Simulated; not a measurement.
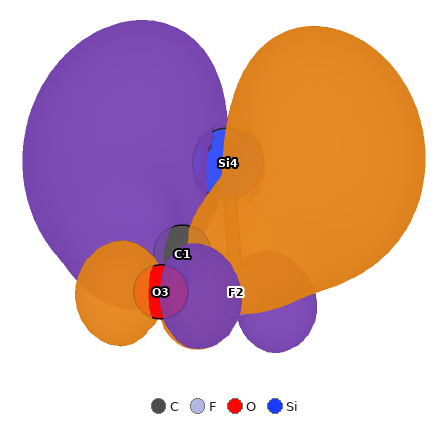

The picture shows: CFOSi (charge +1). The LUMO at ±0.08 Å⁻³ᐟ² (orange and purple are the two phases), seen at an oblique angle.

Geometry: r2SCAN-D4/def2-SVP.

Theory: isolated molecule in a Gaussian basis; Kohn-Sham density functional theory, functional PBE0.

Input file:

```
crystal:
  periodic: [false, false, false]
  atoms:
    - symbol: C
      position_ang: [-0.542249, 0.855627, -0.712145]
    - symbol: F
      position_ang: [1.832809, -0.675670, -1.073934]
    - symbol: O
      position_ang: [-1.388368, 1.435244, -1.164778]
    - symbol: Si
      position_ang: [1.223150, -0.360043, 0.360233]
basis:
  gaussian:
    orbitals: def2-TZVPD
total_charge: 1
hamiltonian:
  xc: {name: PBE0}
output:
  forces: true
  orbitals: {seedname: orbitals}
```

Launched as:

```sh
dft run input.yaml --threads 1 --pin off --max-ram 2610MiB --events-out events.jsonl --progress --plain --runs-dir runs
```

Question: What is the character of this orbital?

Answer: Its weight (Hirshfeld) is mainly on Si4 (about 75 %), C1 (about 10 %) and F2 (about 5 %); it changes sign across the molecular plane (π type). Its energy is −9.41 eV.

Run time: the run behind this (4 atoms in its input) took 6.3 s (wall time) on one thread of AMD EPYC 7R43 (Zen 3). The host was shared, and the program was a development build.
